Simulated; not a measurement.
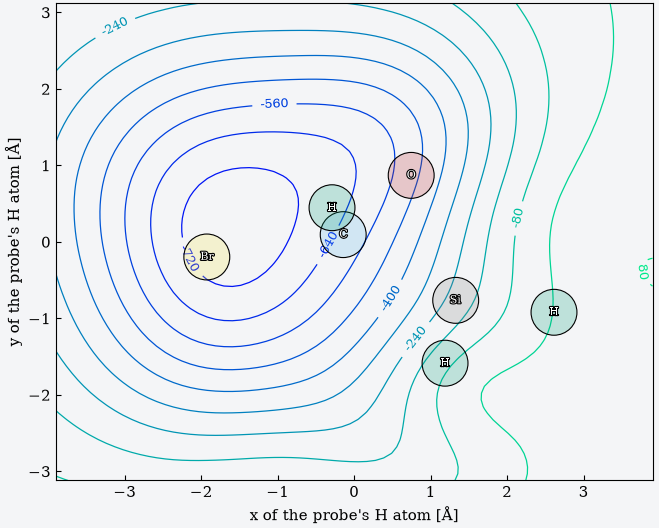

Energy landscape of CH₃BrOSi (SMILES BrC1O[SiH2]1) with the probe H2O. The probe is moved over a plane parallel to the molecule's main plane, 3.46 Å above it. The first coordinate is: x of the probe's H atom; the second: y of the probe's H atom. Nothing is relaxed (molecule and probe rigid, the probe upright with H nearest the plane). Grid: 21 × 17 points. All energies are given in cm⁻¹ relative to molecule and probe far apart, each relaxed in its own basis (no counterpoise correction). Level of theory: RKS PBE-D4/def2-SVP.

In the figure: contour lines labelled in cm⁻¹, labelled circles for the molecule's atoms, projected on the plane. Between grid points the surface is interpolated. 

Where are the wells?

Answer. The lowest grid point is at x of the probe's H atom = −1.56 Å, y of the probe's H atom = 0.00 Å, −773 cm⁻¹ from molecule and probe far apart, each relaxed in its own basis (no counterpoise correction). The highest grid point, x of the probe's H atom = 3.90 Å, y of the probe's H atom = −0.39 Å, lies 853 cm⁻¹ above the lowest. Fitted over the points near the minimum, the curvatures are about 0.022 and 0.031 eV/Å² along the soft and the stiff direction.

The values on the grid:

```tsv
y of the probe's H atom ↓, x of the probe's H atom →	−3.90	−3.12	−2.34	−1.56	−0.78	0.00	0.78	1.56	2.34	3.12	3.90
3.12	−165	−202	−232	−246	−247	−237	−201	−133	−60	−10	16
2.34	−230	−309	−378	−413	−424	−417	−358	−234	−101	−16	21
1.56	−301	−433	−549	−606	−614	−591	−489	−300	−112	−3	36
0.78	−345	−517	−675	−743	−717	−642	−491	−266	−69	33	60
0.00	−340	−524	−702	−773	−709	−587	−413	−205	−33	58	78
−0.78	−296	−463	−627	−689	−623	−494	−328	−160	−32	49	79
−1.56	−227	−354	−470	−510	−469	−365	−194	−46	7	44	71
−2.34	−146	−217	−277	−290	−277	−242	−138	−21	20	47	67
−3.12	−76	−97	−109	−99	−95	−118	−115	−59	7	53	65
```

The table holds every second grid line.

The input of one point:

```yaml
crystal:
  periodic: [false, false, false]
  atoms:
    - { symbol: Br, position_ang: [-1.927351, -0.197984, 0.216078] }
    - { symbol: C, position_ang: [-0.144069, 0.094361, -0.566246] }
    - { symbol: O, position_ang: [0.744843, 0.868866, 0.22286] }
    - { symbol: Si, position_ang: [1.326578, -0.765243, 0.127308] }
    - { symbol: H, position_ang: [-0.290289, 0.446043, -1.604535] }
    - { symbol: H, position_ang: [1.187279, -1.586694, 1.364431] }
    - { symbol: H, position_ang: [2.611879, -0.921065, -0.618971] }
    - { symbol: H, position_ang: [-1.56, 0.0, 3.46] }
    - { symbol: O, position_ang: [-1.56, 0.0, 4.434758] }
    - { symbol: H, position_ang: [-0.606733, 0.0, 4.638293] }
basis:
  gaussian: { orbitals: def2-SVP }
hamiltonian:
  xc: pbe
  dispersion: d4
output:
  forces: true
```

Time for the 357 points that were run: 23 min on 1 thread of Arm Neoverse V2 (shared host).
